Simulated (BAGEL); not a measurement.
**[CF3]− (SMILES F[C-](F)F) at HF/6-31G(d) (density fitting with qzvpp-jkfit, spherical functions)**

What is the vertical ionisation energy of [CF3]− at HF/6-31G* (density fitting with qzvpp-jkfit, spherical functions)? 

The calculation is run with BAGEL 1.2.2.

### 1 The system as given

The species is [CF3]− (4 atoms), meant as a singlet with charge -1. As SMILES, `F[C-](F)F`. Geometry: relaxed at PBE0-D4/def2-TZVPD.

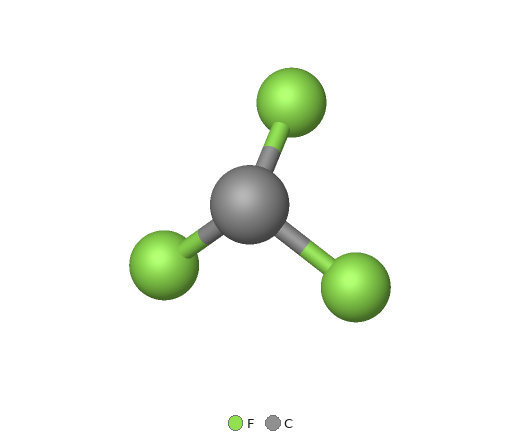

The structure, seen from a chosen angle (fluorine green, carbon grey).

### 2 A single-point energy at HF/6-31G(d) (density fitting with qzvpp-jkfit, spherical functions)

File hf.json:

```json
{ "bagel" : [

{
  "title" : "molecule",
  "basis" : "6-31gs.json",
  "df_basis" : "qzvpp-jkfit",
  "angstrom" : true,
  "geometry" : [
    { "atom" : "F", "xyz" : [      -1.222100,       0.038800,       0.331900 ] },
    { "atom" : "C", "xyz" : [      -0.066700,      -0.100500,      -0.481500 ] },
    { "atom" : "F", "xyz" : [       0.670200,      -1.034400,       0.293700 ] },
    { "atom" : "F", "xyz" : [       0.618700,       1.096100,      -0.144200 ] }
  ]
},

{
  "title" : "hf",
  "charge" : -1
},

{
  "title" : "print",
  "file" : "orbitals.molden",
  "orbitals" : true
}

]}
```

The basis set 6-31G* is read from a file made from the Basis Set Exchange's data (not shown).

On the command line:

```
$ BAGEL_NUM_THREADS=1 BAGEL hf.json > hf.out
```

Output:

```text
* using 1 threads per process

  ===============================================================
  ===============================================================

  *** Geometry ***

  { "atom" : "F", "xyz" : [     -2.309434,      0.073321,      0.627200 ] },
  { "atom" : "C", "xyz" : [     -0.126045,     -0.189917,     -0.909903 ] },
  { "atom" : "F", "xyz" : [      1.266494,     -1.954733,      0.555013 ] },
  { "atom" : "F", "xyz" : [      1.169174,      2.071329,     -0.272499 ] },

  Number of auxiliary basis functions:      306

  Since a DF basis is specified, we compute 2- and 3-index integrals:
    o Being stored without compression. Storage requirement is 0.008 GB

  Number of basis functions:       56
  Number of electrons      :       33

    * METHOD: MOLECULE                             0.06

  *** RHF ***

  === Nuclear Repulsion ===
   119.4832275984

      * DIIS with orbital gradients will be used.

  === RHF iteration (6-31gs.json) ===
      0       -335.85124083          0.03131565           0.01
      1       -336.01872299          0.02101030           0.01
      2       -336.10963507          0.00202464           0.01
      3       -336.11278691          0.00061362           0.01
      4       -336.11308253          0.00018064           0.01
      5       -336.11311954          0.00002021           0.01
      6       -336.11311987          0.00000437           0.01
      7       -336.11311988          0.00000125           0.01
      8       -336.11311989          0.00000049           0.01
      9       -336.11311989          0.00000005           0.01
     10       -336.11311989          0.00000001           0.01
     11       -336.11311989          0.00000001           0.01
    * SCF iteration converged.

    * Permanent dipole moment:
           (   -0.052730,    -0.079668,    -0.379095) a.u.

    * METHOD: HF                                   0.20

    * METHOD: PRINT                                0.01

  ===============================================================
```

It took 0.38 s on 1 thread of Arm Neoverse V2, shared host.

### 3 Doublet neutral CF3

File input.json:

```json
{ "bagel" : [

{
  "title" : "molecule",
  "basis" : "6-31gs.json",
  "df_basis" : "qzvpp-jkfit",
  "angstrom" : true,
  "geometry" : [
    { "atom" : "F", "xyz" : [      -1.222100,       0.038800,       0.331900 ] },
    { "atom" : "C", "xyz" : [      -0.066700,      -0.100500,      -0.481500 ] },
    { "atom" : "F", "xyz" : [       0.670200,      -1.034400,       0.293700 ] },
    { "atom" : "F", "xyz" : [       0.618700,       1.096100,      -0.144200 ] }
  ]
},

{ "title" : "uhf", "nopen" : 1 },

{ "title" : "print", "file" : "orbitals.molden", "orbitals" : true }

]}
```

The basis set 6-31G* is read from a file made from the Basis Set Exchange's data (not shown).

On the command line:

```
$ BAGEL_NUM_THREADS=1 BAGEL input.json > input.out
```

Output:

```text
* using 1 threads per process

  ===============================================================
  ===============================================================

  *** Geometry ***

  { "atom" : "F", "xyz" : [     -2.309434,      0.073321,      0.627200 ] },
  { "atom" : "C", "xyz" : [     -0.126045,     -0.189917,     -0.909903 ] },
  { "atom" : "F", "xyz" : [      1.266494,     -1.954733,      0.555013 ] },
  { "atom" : "F", "xyz" : [      1.169174,      2.071329,     -0.272499 ] },

  Number of auxiliary basis functions:      306

  Since a DF basis is specified, we compute 2- and 3-index integrals:
    o Being stored without compression. Storage requirement is 0.008 GB

  Number of basis functions:       56
  Number of electrons      :       33

    * METHOD: MOLECULE                             0.06

  *** Open-shell HF ***

  === Nuclear Repulsion ===
   119.4832275984

      * DIIS with orbital gradients will be used.

  === UHF iteration (6-31gs.json) ===
      0       -335.75150215          0.07182002           0.02
      1       -335.91263314          0.05565950           0.03
      2       -335.99835440          0.03683423           0.03
      3       -336.06459197          0.00185660           0.02
      4       -336.06563832          0.00064046           0.02
      5       -336.06578957          0.00020230           0.03
      6       -336.06582376          0.00007571           0.03
      7       -336.06583825          0.00003327           0.03
      8       -336.06584345          0.00001639           0.03
      9       -336.06584493          0.00000580           0.03
     10       -336.06584505          0.00000209           0.02
     11       -336.06584506          0.00000085           0.03
     12       -336.06584506          0.00000033           0.03
     13       -336.06584506          0.00000014           0.03
     14       -336.06584506          0.00000009           0.03
     15       -336.06584506          0.00000006           0.03
     16       -336.06584506          0.00000002           0.03
     17       -336.06584506          0.00000001           0.03
    * SCF iteration converged.

    * S^2 (UHF) is 0.7560

    * Permanent dipole moment:
           (    0.099939,     0.150383,     0.721967) a.u.

    * METHOD: UHF                                  0.50

    * METHOD: PRINT                                0.01

  ===============================================================
```

Run time: 0.7 s. Hardware: 1 thread of Arm Neoverse V2, shared host.

### 4 What came out

At HF/6-31G* (density fitting with qzvpp-jkfit, spherical functions):

| quantity | value |
| --- | --- |
| singlet [CF3]−: total energy | -336.11312 Eh |
| singlet [CF3]−: HOMO energy | -2.84 eV |
| singlet [CF3]−: LUMO energy | 16.49 eV |
| singlet [CF3]−: HOMO–LUMO gap (to an unbound level, set by the basis) | 19.33 eV |
| doublet neutral CF3: total energy | -336.06585 Eh |
| doublet neutral CF3: dipole moment | 1.89 D |
| doublet neutral CF3: ⟨S²⟩ | 0.756 |
| vertical detachment energy (to the doublet neutral) | 1.286 eV |

The vertical ionisation energy comes to 1.29 eV (30 kcal/mol). −ε(HOMO) before ionisation, 2.84 eV, is 1.55 eV above this ionisation energy.
